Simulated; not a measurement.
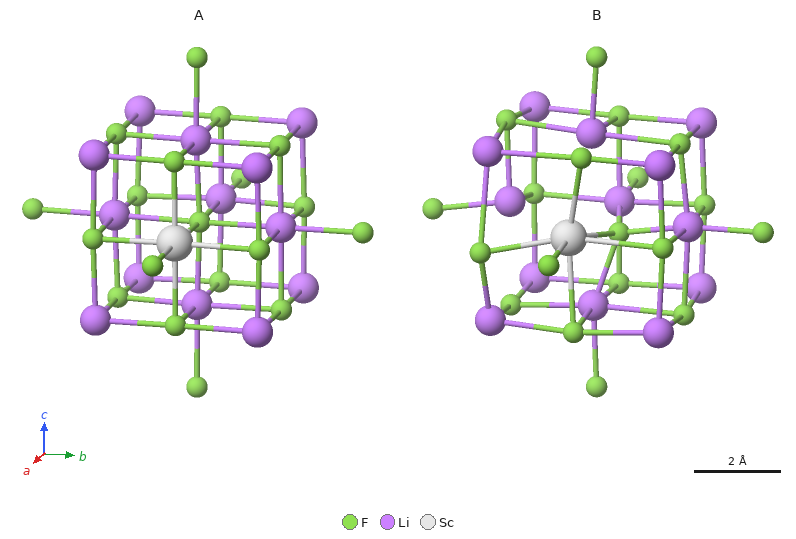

Two geometries of a defect cell of composition F32Li31Sc (cell charge −1), drawn at one scale. One is the start of a relaxation, the other its converged end. Style: ball-and-stick. Shown: the atoms within 4.2 Å of the atom that moves most (axes of the cell of the calculation (origin shifted)), slightly off an axis.

Computed with an electronic-structure code, DFT, PBEsol, PAW, plane waves. Set-up: plane-wave cutoff 420 eV; k-point mesh 1 × 1 × 1; mesh shifted by (0.25, 0.25, 0.25); collinear spin; atoms relaxed in a fixed cell; force threshold 0.03 eV/Å; at most 80 steps.

**Which of the two is the end point?**

Structure B is the relaxed one. The energy falls by 2.861 eV per cell of the calculation in 20 geometry steps. Largest force component: 2.9 eV/Å at the start, 0.026 eV/Å at the end. An F atom moves most: 0.56 Å along [−1 3 −2]. Largest moves by element: F 0.56 Å, Li 0.34 Å, Sc 0.25 Å. The lattice vectors keep their values. Near-neighbour distances that change, for instance: F–Li 2.006 → 2.694 Å, F–Li 2.067 → 2.709 Å, F–Li 1.999 → 2.503 Å, F–Li 1.994 → 2.472 Å. Bonds break, among them: F–Li (2.01 → 2.69 Å), F–Li (2.07 → 2.71 Å). Bond angles that change, for instance: Li–F–Sc 177.2° → 141.7°, F–Sc–F 91.9° → 126.0°, Li–F–Li 91.9° → 118.2°. The run may lie on a higher electronic state than the lowest, so the end point isn't shown to be the ground-state structure.

Limits of the set-up: the periodic images lie only 8.0 Å apart, so the values are limited by the cell's size; the cell is charged, on a uniform background, and energies carry no finite-size correction.

Time and hardware: the PBEsol relaxation behind this (64 atoms in its input) took 20 s on one NVIDIA GB200 GPU, with 8 threads of Arm Neoverse V2. The command was `dft run in.yaml --threads 8 --pin off --max-ram 118750MiB --runs-dir r --events-out ev --progress --plain --backend cuda --devices 0, --max-vram 170GiB`. The host was shared, and the program was a development build.
